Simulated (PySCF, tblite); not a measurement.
# C6H12Ge2: geometry, infrared bands and NMR shifts

What infrared bands and NMR shifts should C6H12Ge2 (`C#[C][Ge@@H]([CH2]C=C)[GeH2][CH3]`) show?

The runs use tblite 0.8.0 and PySCF 2.14.0, with density-fitted response routines of our own; the level of theory stands in each step. All values are computed, except where a source is named. Atoms count from 0, in the outputs and in this text.

### Step 1. The molecule as given

20 atoms, charge 0, multiplicity 1; geometry from: force field or distance geometry start.

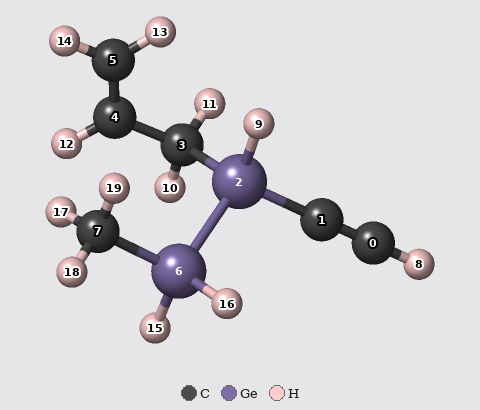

As it starts; carbon dark grey, germanium purple, hydrogen pink, atoms numbered.

### Step 2. Relaxing the molecule with GFN2-xTB

Job settings and geometry (Å):

```
{"job": {"kind": "relax", "xc": "GFN2-xTB", "basis": "xTB"}, "charge": 0, "multiplicity": 1}
C     -0.844400     4.045400    -0.031100
C     -0.509000     2.910000    -0.196000
Ge     0.052000     1.106300    -0.426900
C      1.076000     0.542200     1.111700
C      1.483100    -0.904300     0.992400
C      2.378900    -1.296200     0.076200
Ge    -1.890100    -0.275200    -0.673700
C     -1.326800    -2.098700    -1.036000
H     -1.154500     5.048700     0.108100
H      0.909700     1.003000    -1.703200
H      0.441100     0.651600     2.022900
H      1.970900     1.175800     1.231500
H      1.049400    -1.636600     1.668600
H      2.847200    -0.582600    -0.601200
H      2.662100    -2.332600     0.013600
H     -2.721800    -0.242300     0.651500
H     -2.750500     0.247900    -1.844500
H     -0.781600    -2.511900    -0.167400
H     -2.228000    -2.727700    -1.226100
H     -0.668800    -2.112000    -1.926200
```

Run with:

```
OMP_NUM_THREADS=1 python probes_run.py task.json out
```

One launch serves the whole session: the jobs run in the order shown.

What it wrote:

```text
step      E/eV     max force
  0    -617.27117    1.569
  1    -617.34216    2.310
  2    -617.37712    1.871
  3    -617.40442    0.831
  4    -617.41877    0.364
  5    -617.43056    0.299
  6    -617.44081    0.262
  7    -617.44619    0.256
  8    -617.45472    0.191
  9    -617.46018    0.181
 10    -617.46405    0.144
 11    -617.46612    0.127
 12    -617.46762    0.087
 13    -617.46912    0.110
 14    -617.47059    0.087
 15    -617.47168    0.078
 16    -617.47243    0.059
 17    -617.47315    0.067
 18    -617.47406    0.071
 19    -617.47520    0.083
 20    -617.47654    0.120
 21    -617.47802    0.126
 22    -617.47954    0.099
 23    -617.48098    0.084
 24    -617.48218    0.080
 25    -617.48309    0.085
 26    -617.48380    0.064
 27    -617.48445    0.059
 28    -617.48517    0.065
 29    -617.48603    0.102
 30    -617.48707    0.115
 31    -617.48817    0.088
 32    -617.48908    0.068
 33    -617.48975    0.060
 34    -617.49037    0.080
 35    -617.49106    0.084
 36    -617.49180    0.071
 37    -617.49245    0.068
 38    -617.49292    0.059
 39    -617.49327    0.049
 40    -617.49357    0.038
 41    -617.49385    0.034
 42    -617.49411    0.043
 43    -617.49440    0.054
 44    -617.49472    0.051
 45    -617.49505    0.056
 46    -617.49537    0.040
 47    -617.49569    0.044
 48    -617.49603    0.045
 49    -617.49643    0.069
 50    -617.49685    0.065
 51    -617.49727    0.053
 52    -617.49769    0.055
 53    -617.49815    0.059
 54    -617.49869    0.076
 55    -617.49919    0.058
 56    -617.49958    0.048
 57    -617.49988    0.038
 58    -617.50022    0.059
 59    -617.50070    0.070
 60    -617.50135    0.063
 61    -617.50201    0.061
 62    -617.50253    0.057
 63    -617.50285    0.060
 64    -617.50317    0.051
 65    -617.50356    0.049
 66    -617.50468    0.065
 67    -617.50506    0.064
 68    -617.50549    0.043
 69    -617.50579    0.043
 70    -617.50630    0.049
 71    -617.50685    0.068
 72    -617.50740    0.057
 73    -617.50783    0.053
 74    -617.50826    0.070
 75    -617.50885    0.090
 76    -617.50973    0.100
 77    -617.51035    0.057
 78    -617.51059    0.040
 79    -617.51080    0.032
 80    -617.51103    0.048
 81    -617.51135    0.048
 82    -617.51169    0.040
 83    -617.51188    0.032
 84    -617.51204    0.034
 85    -617.51220    0.042
 86    -617.51240    0.040
 87    -617.51258    0.034
 88    -617.51268    0.020
 89    -617.51273    0.017
 90    -617.51278    0.016
 91    -617.51284    0.020
 92    -617.51290    0.020
 93    -617.51294    0.012
 94    -617.51297    0.011
 95    -617.51299    0.013
 96    -617.51303    0.023
 97    -617.51309    0.036
 98    -617.51320    0.045
 99    -617.51336    0.042
100    -617.51350    0.026
101    -617.51360    0.021
102    -617.51367    0.022
103    -617.51377    0.029
104    -617.51393    0.036
105    -617.51419    0.044
106    -617.51441    0.146
107    -617.51462    0.079
108    -617.51482    0.040
109    -617.51508    0.034
110    -617.51524    0.039
111    -617.51543    0.029
112    -617.51551    0.018
113    -617.51556    0.015
114    -617.51562    0.023
115    -617.51573    0.035
116    -617.51586    0.039
117    -617.51596    0.024
118    -617.51602    0.018
119    -617.51609    0.024
120    -617.51619    0.028
121    -617.51636    0.033
122    -617.51656    0.033
123    -617.51673    0.026
124    -617.51688    0.027
125    -617.51705    0.037
126    -617.51732    0.044
127    -617.51777    0.046
128    -617.51819    0.062
129    -617.51860    0.089
130    -617.51905    0.070
131    -617.51944    0.055
132    -617.51985    0.049
133    -617.52031    0.040
134    -617.52074    0.052
135    -617.52127    0.049
136    -617.52184    0.058
137    -617.52248    0.053
138    -617.52303    0.081
139    -617.52364    0.041
140    -617.52412    0.041
141    -617.52443    0.037
142    -617.52467    0.033
143    -617.52492    0.029
144    -617.52514    0.044
145    -617.52541    0.034
146    -617.52560    0.024
147    -617.52576    0.022
148    -617.52584    0.018
149    -617.52595    0.021
150    -617.52602    0.022
151    -617.52609    0.020
152    -617.52615    0.024
153    -617.52623    0.023
154    -617.52631    0.020
155    -617.52637    0.015
156    -617.52643    0.022
157    -617.52650    0.019
158    -617.52657    0.019
159    -617.52664    0.023
160    -617.52673    0.035
161    -617.52683    0.028
162    -617.52695    0.030
163    -617.52706    0.030
164    -617.52714    0.033
165    -617.52723    0.025
166    -617.52730    0.020
167    -617.52735    0.018
168    -617.52742    0.023
169    -617.52748    0.020
170    -617.52753    0.016
171    -617.52757    0.013
172    -617.52759    0.013
173    -617.52762    0.016
174    -617.52766    0.016
175    -617.52770    0.017
176    -617.52775    0.017
177    -617.52780    0.016
178    -617.52786    0.016
179    -617.52793    0.019
180    -617.52801    0.020
181    -617.52810    0.021
182    -617.52816    0.018
183    -617.52820    0.012
184    -617.52823    0.010
```

Along the way: (not every step is listed)

| step | energy from step 0 (eV) | largest force (eV/Å) |
| --- | --- | --- |
| 0 | 0.0000 | 1.5694 |
| 1 | -0.0710 | 2.3099 |
| 2 | -0.1060 | 1.8705 |
| 3 | -0.1332 | 0.8305 |
| 4 | -0.1476 | 0.3641 |
| 5 | -0.1594 | 0.2988 |
| 6 | -0.1696 | 0.2622 |
| 7 | -0.1750 | 0.2562 |
| 8 | -0.1835 | 0.1913 |
| 25 | -0.2119 | 0.0849 |
| 42 | -0.2229 | 0.0430 |
| 59 | -0.2295 | 0.0705 |
| 76 | -0.2386 | 0.0997 |
| 93 | -0.2418 | 0.0121 |
| 110 | -0.2441 | 0.0393 |
| 127 | -0.2466 | 0.0461 |
| 144 | -0.2540 | 0.0439 |
| 161 | -0.2557 | 0.0281 |
| 178 | -0.2567 | 0.0157 |
| 179 | -0.2568 | 0.0193 |
| 180 | -0.2568 | 0.0196 |
| 181 | -0.2569 | 0.0206 |
| 182 | -0.2570 | 0.0178 |
| 183 | -0.2570 | 0.0117 |
| 184 | -0.2571 | 0.0096 |

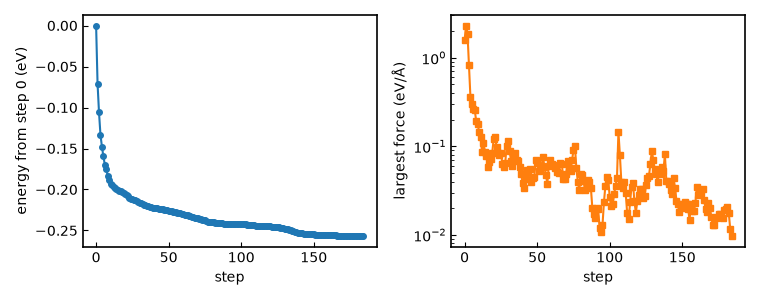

Energy and force, step by step.

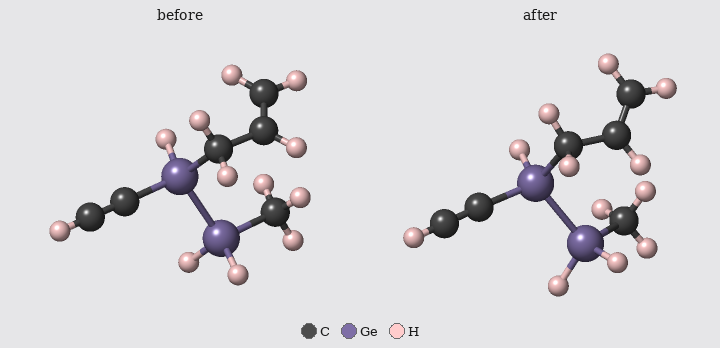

Before and after, at one scale.

Close pairs (by a distance rule), those that changed most:

| bond | before (Å) | after (Å) | change (Å) |
| --- | --- | --- | --- |
| Ge2–C3 | 1.932 | 2.003 | +0.071 |
| Ge6–H15 | 1.565 | 1.513 | -0.052 |
| Ge6–H16 | 1.544 | 1.510 | -0.034 |
| C7–H18 | 1.115 | 1.087 | -0.029 |
| Ge6–C7 | 1.943 | 1.971 | +0.028 |
| C3–H10 | 1.116 | 1.092 | -0.024 |
| C3–C4 | 1.507 | 1.483 | -0.024 |
| C7–H19 | 1.107 | 1.088 | -0.020 |

The end geometry stands in the next job.

### Step 3. Infrared spectrum with GFN2-xTB

Job settings and geometry (Å):

```
{"job": {"kind": "ir", "xc": "GFN2-xTB", "basis": "xTB"}, "charge": 0, "multiplicity": 1}
C     -0.927903     4.059921    -0.146497
C     -0.557213     2.924604    -0.292967
Ge    -0.025159     1.099249    -0.464816
C      1.286014     0.687291     0.992203
C      1.493586    -0.780186     1.053315
C      2.576059    -1.407757     0.628666
Ge    -1.886998    -0.430106    -0.442853
C     -1.527609    -2.059997    -1.490595
H     -1.243180     5.058289    -0.029257
H      0.717470     1.045329    -1.792538
H      0.870697     1.054582     1.932456
H      2.222887     1.209348     0.800236
H      0.659407    -1.349698     1.452209
H      3.420779    -0.868055     0.231833
H      2.669200    -2.479806     0.671533
H     -2.229819    -0.832452     0.974986
H     -3.162135     0.205264    -0.944279
H     -0.643086    -2.568298    -1.113780
H     -2.365931    -2.749523    -1.441870
H     -1.352215    -1.807322    -2.533744
```

What it wrote:

```text
mode    cm-1     km/mol
  1      17.5      0.45
  2      39.7      0.41
  3      47.5      0.11
  4      61.7      0.17
  5      83.8      0.63
  6      91.8      0.50
  7     119.8      0.70
  8     128.9      0.07
  9     211.7      5.43
 10     225.7      6.53
 11     250.3      8.07
 12     276.2     21.62
 13     344.6     19.89
 14     399.2     19.78
 15     490.3     55.26
 16     515.3     40.26
 17     547.4    235.42
 18     572.3    167.55
 19     584.2     22.66
 20     612.6    125.49
 21     658.9      8.07
 22     668.9     28.44
 23     679.9     21.87
 24     690.8    128.74
 25     782.1    251.77
 26     809.7    123.07
 27     822.0     83.73
 28     859.7    172.03
 29     881.2     17.26
 30     947.7     12.72
 31    1010.2     11.11
 32    1038.3     15.40
 33    1149.5     34.41
 34    1177.1      5.62
 35    1291.6      4.23
 36    1323.9      2.76
 37    1408.6      5.76
 38    1443.6      1.20
 39    1458.3      0.33
 40    1459.2      0.43
 41    1706.9     29.64
 42    1831.9    266.55
 43    1879.1    581.26
 44    1945.9    595.74
 45    2176.4     12.65
 46    2948.7     28.70
 47    2978.0     21.92
 48    3004.9     56.83
 49    3006.8     41.43
 50    3008.1      6.93
 51    3016.7     21.43
 52    3094.0     23.36
 53    3121.1     49.19
 54    3338.2      0.05
```

The strongest bands and the atoms that carry them (share of the mass-weighted mode):

| cm⁻¹ | km/mol | atoms |
| --- | --- | --- |
| 547 | 235.4 | H15 41 %, H9 39 % |
| 572 | 167.6 | H16 59 %, H17 12 % |
| 691 | 128.7 | H9 38 %, H8 37 % |
| 782 | 251.8 | H10 20 %, C3 19 %, H11 18 %, H9 10 % |
| 860 | 172.0 | H15 48 %, H16 45 % |
| 1832 | 266.6 | H9 91 % |
| 1879 | 581.3 | H15 59 %, H16 32 % |
| 1946 | 595.7 | H16 64 %, H15 35 % |

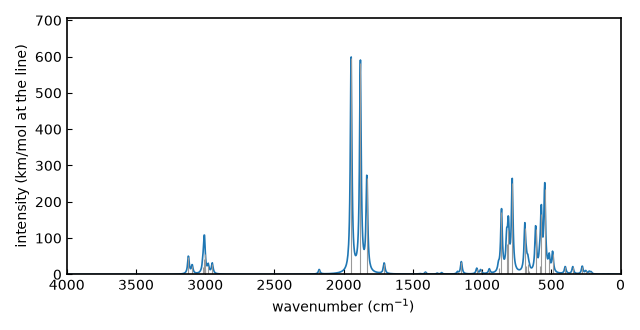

The infrared spectrum from these modes, unscaled. Lines are broadened to a width of 14 cm⁻¹ (Lorentzian).

### Step 4. Shielding tensors: PBE0/pcSseg-1

Settings changed since step 3:

```diff
@@ -1,2 +1,2 @@
-{"job": {"kind": "ir", "xc": "GFN2-xTB", "basis": "xTB"}, "charge": 0, "multiplicity": 1}
+{"job": {"kind": "nmr", "xc": "PBE0", "basis": "pcSseg-1"}, "charge": 0, "multiplicity": 1}
 C     -0.927903     4.059921    -0.146497
```

With the program's defaults for keys left out, this is: GIAO PBE0/pcSseg-1 NMR shielding, non-relativistic, gas phase.

What it wrote:

```text
coarse grid: 75576 points
cycle   1  E = -4388.3536280507  dE = -6.815e-01  |g| = 1.292e+00  |ddm| = 4.322e+00
cycle   2  E = -4388.2916692799  dE =  6.196e-02  |g| = 1.336e+00  |ddm| = 1.575e+00
cycle   3  E = -4388.5006432923  dE = -2.090e-01  |g| = 1.267e-01  |ddm| = 9.891e-01
cycle   4  E = -4388.5030955681  dE = -2.452e-03  |g| = 5.029e-02  |ddm| = 1.641e-01
cycle   5  E = -4388.5036968975  dE = -6.013e-04  |g| = 2.006e-02  |ddm| = 5.404e-02
cycle   6  E = -4388.5037922243  dE = -9.533e-05  |g| = 4.838e-03  |ddm| = 1.621e-02
cycle   7  E = -4388.5037972800  dE = -5.056e-06  |g| = 1.915e-03  |ddm| = 4.604e-03
final grid: 157792 points
cycle   8  E = -4388.5037519011  dE =  1.985e-06  |g| = 3.477e-03  |ddm| = 5.027e-03
cycle   9  E = -4388.5037430580  dE =  8.843e-06  |g| = 6.870e-03  |ddm| = 7.336e-03
cycle  10  E = -4388.5037548657  dE = -1.181e-05  |g| = 6.978e-04  |ddm| = 4.833e-03
cycle  11  E = -4388.5037549847  dE = -1.190e-07  |g| = 9.348e-05  |ddm| = 5.200e-04
cycle  12  E = -4388.5037549873  dE = -2.613e-09  |g| = 2.086e-05  |ddm| = 1.214e-04
cycle  13  E = -4388.5037549873  dE = -6.185e-11  |g| = 2.429e-06  |ddm| = 1.537e-05
converged SCF energy = -4388.5037549873

GIAO shielding tensors (ppm)
atom      isotropic    diamagn.    paramagn.     s11        s22        s33       span
  0 C       82.984     260.502    -177.518     -1.835      1.537    249.250    251.084
  1 C       98.168     267.998    -169.830     -2.451      2.684    294.272    296.723
  2 Ge    1515.196    2755.269   -1240.074   1474.543   1487.458   1583.586    109.043
  3 C      158.177     251.097     -92.920    135.865    157.936    180.730     44.865
  4 C       43.611     258.063    -214.452    -79.698     48.824    161.707    241.405
  5 C       66.584     253.188    -186.604    -45.734     88.331    157.154    202.888
  6 Ge    1563.484    2756.178   -1192.694   1491.272   1532.086   1667.095    175.823
  7 C      192.283     250.948     -58.666    187.533    191.060    198.255     10.722
  8 H       29.852      33.647      -3.795     24.316     24.555     40.685     16.369
  9 H       27.343      29.436      -2.093     21.241     22.445     38.342     17.100
 10 H       29.523      30.646      -1.123     25.271     27.998     35.302     10.031
 11 H       29.267      31.319      -2.052     24.797     27.722     35.280     10.484
 12 H       25.469      33.576      -8.107     22.510     23.838     30.059      7.549
 13 H       26.366      30.834      -4.469     22.547     25.275     31.275      8.728
 14 H       26.545      29.748      -3.204     22.985     25.406     31.242      8.257
 15 H       27.770      30.353      -2.583     21.375     22.913     39.023     17.648
 16 H       27.856      29.383      -1.527     20.621     23.014     39.934     19.313
 17 H       31.398      32.028      -0.631     25.070     30.242     38.881     13.811
 18 H       31.215      27.823       3.392     25.343     27.424     40.879     15.536
 19 H       31.334      29.812       1.522     25.930     28.705     39.368     13.437
```

Wall time 1.9 min (1 thread of Arm Neoverse N1, shared host); peak memory 1.2 GiB.

The references, computed at this level on geometries of the same kind, shield at (ppm): ¹H TMS 31.72, ¹³C TMS 186.9, ⁷³Ge GeMe4 1331. Their shielding less the atom's gives the shift. The references are single molecules in the gas phase. Atoms listed in one row are averaged.

| atoms | environment | σ (ppm) | δ (ppm) |
| --- | --- | --- | --- |
| C4 | alkene CH | 43.6 | 143.3 |
| C5 | terminal =CH2 carbon | 66.6 | 120.3 |
| C0 | terminal alkyne carbon | 83.0 | 103.9 |
| C1 | alkyne carbon | 98.2 | 88.8 |
| C3 | allylic sp3 CH2 bonded to Ge | 158.2 | 28.7 |
| C7 | methyl carbon bonded to Ge | 192.3 | -5.4 |
| H12 | hydrogen on an alkene CH | 25.47 | 6.25 |
| H13 | hydrogen on a terminal =CH2 carbon | 26.37 | 5.35 |
| H14 | hydrogen on a terminal =CH2 carbon | 26.54 | 5.17 |
| H9 | hydrogen on a germanium bonded to 2 C, Ge | 27.34 | 4.37 |
| H15 | hydrogen on a germanium bonded to C, Ge | 27.77 | 3.95 |
| H16 | hydrogen on a germanium bonded to C, Ge | 27.86 | 3.86 |
| H11 | hydrogen on an allylic sp3 CH2 bonded to Ge | 29.27 | 2.45 |
| H10 | hydrogen on an allylic sp3 CH2 bonded to Ge | 29.52 | 2.19 |
| H8 | hydrogen on a terminal alkyne carbon | 29.85 | 1.87 |
| H17, H18, H19 | hydrogen on a methyl carbon bonded to Ge | 31.32 | 0.40 |
| Ge2 | germanium bonded to 2 C, Ge, H | 1515 | -184 |
| Ge6 | germanium bonded to C, Ge, 2 H | 1563 | -233 |

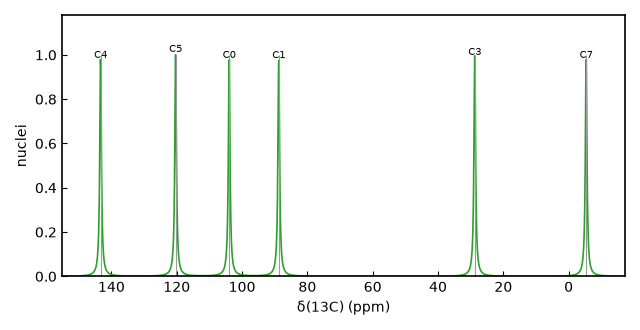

¹³C lines at the computed shifts, without couplings. Lines are broadened to a width of 0.59 ppm (Lorentzian).

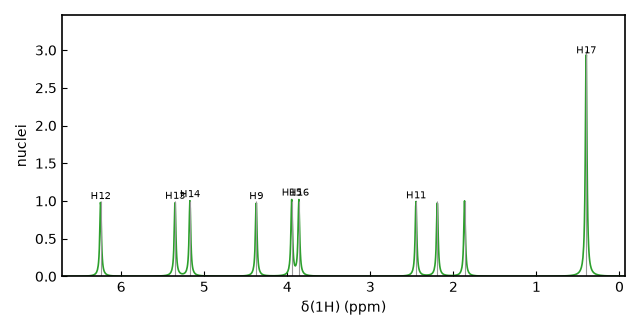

¹H lines at the computed shifts, without couplings. Lines are broadened to a width of 0.02 ppm (Lorentzian).

Charges from the same density, by scheme (e):

| atoms | Mulliken | IAO | Hirshfeld | ESP fit |
| --- | --- | --- | --- | --- |
| C0 | -0.33 | -0.21 | -0.10 | -0.29 |
| C1 | -0.15 | -0.29 | -0.16 | -0.25 |
| Ge2 | 0.56 | 0.55 | 0.30 | 0.34 |
| C3 | -0.40 | -0.48 | -0.14 | -0.29 |
| C4 | -0.26 | -0.13 | -0.04 | -0.08 |
| C5 | -0.14 | -0.33 | -0.11 | -0.50 |
| Ge6 | 0.10 | 0.38 | 0.25 | 0.34 |
| C7 | -0.54 | -0.66 | -0.20 | -0.52 |

IAO charges:

C0 -0.21; C1 -0.29; Ge2 0.55; C3 -0.48; C4 -0.13; C5 -0.33; Ge6 0.38; C7 -0.66; H8 0.20; H9 -0.08; H10 0.16; H11 0.15; H12 0.14; H13 0.14; H14 0.15; H15 -0.09; H16 -0.07; H17 0.16; H18 0.16; H19 0.16

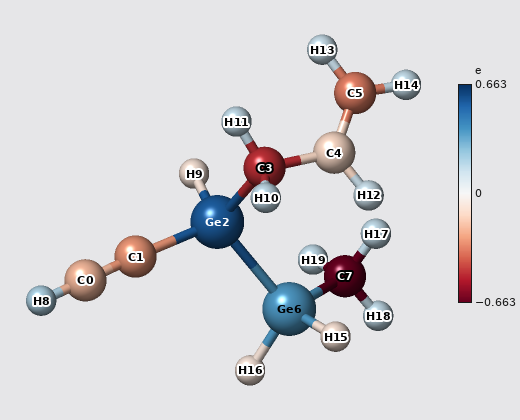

IAO charges, as colours on the atoms.

Mayer bond orders: C0–C1 2.69, C1–Ge2 0.78, Ge2–C3 0.94, C3–C4 1.04, C4–C5 1.96, Ge2–Ge6 0.93, Ge6–C7 1.00.

### Step 5. Outcome

| quantity | value |
| --- | --- |
| strongest single infrared mode (GFN2-xTB) | 1946 cm⁻¹, 596 km/mol |
| zero-point energy (GFN2-xTB) | 90.4 kcal/mol |
| ¹³C shifts against TMS (PBE0/pcSseg-1) | 143.3, 120.3, 103.9, 88.8, 28.7, -5.4 ppm |
| ¹H shifts against TMS (PBE0/pcSseg-1, means over atoms taken as alike) | 6.25, 5.35, 5.17, 4.37, 3.95, 3.86, 2.45, 2.19, 1.87, 0.40 ppm |
| ⁷³Ge shifts against GeMe4 (PBE0/pcSseg-1) | -184, -233 ppm |

In words: Over 184 steps the energy fell by 0.257 eV; of the close pairs, Ge2–C3 changed most, 1.932 to 2.003 Å. No mode is imaginary among the 54: a minimum at this level. The strongest single mode, at 1946 cm⁻¹, moves mainly H16 and H15. GFN2-xTB is a fitted tight-binding method: band positions and strengths are rough. Its intensities can rank the bands wrongly. C4 (alkene CH) lies farthest downfield among carbon, at 143.3 ppm; an sp2 carbon of a C=C bond. H12 (hydrogen on an alkene CH) lies farthest downfield among hydrogen, at 6.25 ppm; a vinylic proton, deshielded by the sp2 carbon and the C=C anisotropy. At PBE0/pcSseg-1: The widest tensor belongs to C1: span 297 ppm, with a paramagnetic part of -170 ppm. Spin-orbit coupling is left out, which matters for shieldings and couplings at and beside the heavy atoms.
